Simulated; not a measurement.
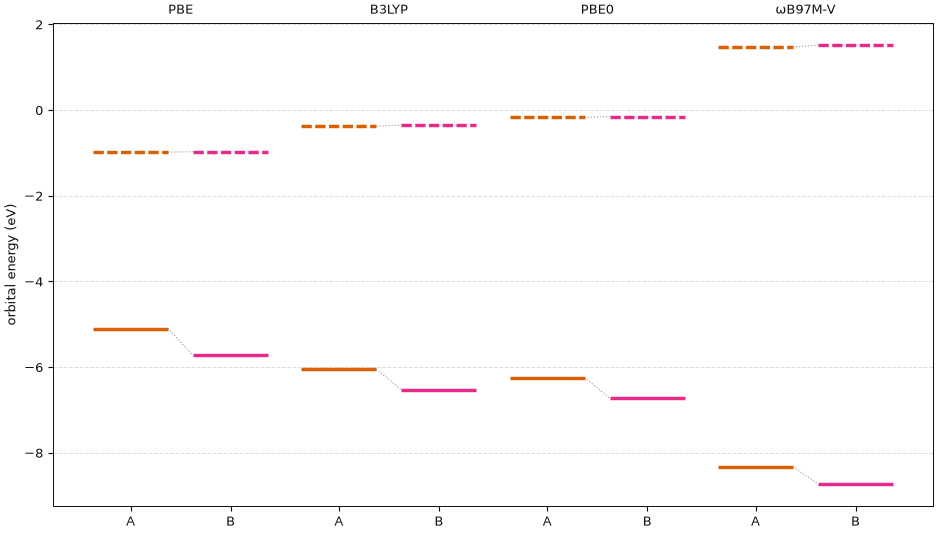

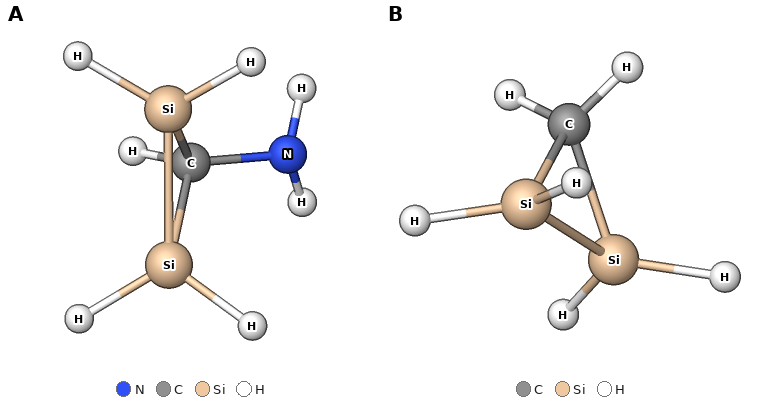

One change: A, CH₇NSi₂ (SMILES NC1[SiH2][SiH2]1), becomes B, CH₆Si₂ (SMILES C1[SiH2][SiH2]1). NH₂ on C is replaced by H. HOMO (solid) and LUMO (dashed) computed in def2-TZVPP at PBE0-D4/def2-TZVP geometries, both minima by their frequencies, gas phase. Empty levels above zero depend strongly on the basis.

Question: What does the change do to HOMO and LUMO?

Answer: PBE: the HOMO falls by 0.63 eV, the LUMO hardly moves, and the separation goes from 4.12 to 4.76 eV. B3LYP: the HOMO falls by 0.48 eV, the LUMO rises by 0.02 eV, and the separation goes from 5.68 to 6.18 eV. PBE0: the HOMO falls by 0.48 eV, the LUMO rises by 0.02 eV, and the separation goes from 6.07 to 6.57 eV. ωB97M-V: the HOMO falls by 0.40 eV, the LUMO rises by 0.04 eV, and the separation goes from 9.80 to 10.24 eV.

Question: Do the functionals agree on the effect?

Answer: They agree on the direction for both levels; the HOMO shift lies between −0.63 and −0.40 eV and the LUMO shift between 0.01 and 0.04 eV, while the separations themselves differ by up to 5.7 eV between functionals.
